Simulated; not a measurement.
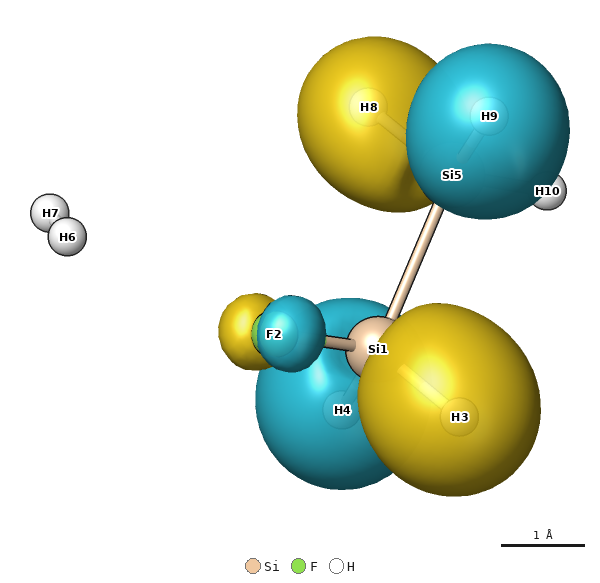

The picture shows: FH5Si2···H2. The HOMO−1 at ±0.1 Å⁻³ᐟ² (yellow and cyan are the two phases), seen at a tilt.

These are results of RHF/def2-TZVP, not measurements.

Input file:

```
crystal:
  periodic: [false, false, false]
  atoms:
    - { symbol: Si, position_ang: [-0.183002, -1.040453, -0.282899] }
    - { symbol: F, position_ang: [1.401026, -1.321403, -0.555546] }
    - { symbol: H, position_ang: [-0.915977, -1.798746, -1.314735] }
    - { symbol: H, position_ang: [-0.539987, -1.590626, 1.03337] }
    - { symbol: Si, position_ang: [-0.672064, 1.267229, -0.483304] }
    - { symbol: H, position_ang: [1.908235, -0.486917, 1.402895] }
    - { symbol: H, position_ang: [1.395548, -0.283913, 1.814736] }
    - { symbol: H, position_ang: [-0.033892, 2.07105, 0.576715] }
    - { symbol: H, position_ang: [-0.220542, 1.754841, -1.802116] }
    - { symbol: H, position_ang: [-2.139345, 1.428838, -0.389017] }
basis:
  gaussian: { orbitals: def2-TZVP }
hamiltonian:
  xc: hf
relax:
  f_tol: 0.03
  max_steps: 50
output:
  orbitals: {}
```

Run with:

```sh
dft run input.yaml --threads 4 --pin off --max-ram 5120MiB --backend cpu --events-out ev --progress --plain --runs-dir out
```

The fields are those of the run's last geometry, not of the input's.

**Where does this orbital lie, and at what energy?**

By Hirshfeld shares it lies mainly on Si1 (about 25 %), Si5 (about 15 %), H4 (about 15 %), H3 (about 15 %), H9 (about 10 %) and H8 (about 10 %). Its energy is −13.06 eV.

Timing: the run behind this (10 atoms in its input) took 17 s on 4 threads of Arm Neoverse V1, with a peak memory of 0.3 GiB. The host was shared with other jobs. The program was a development build.
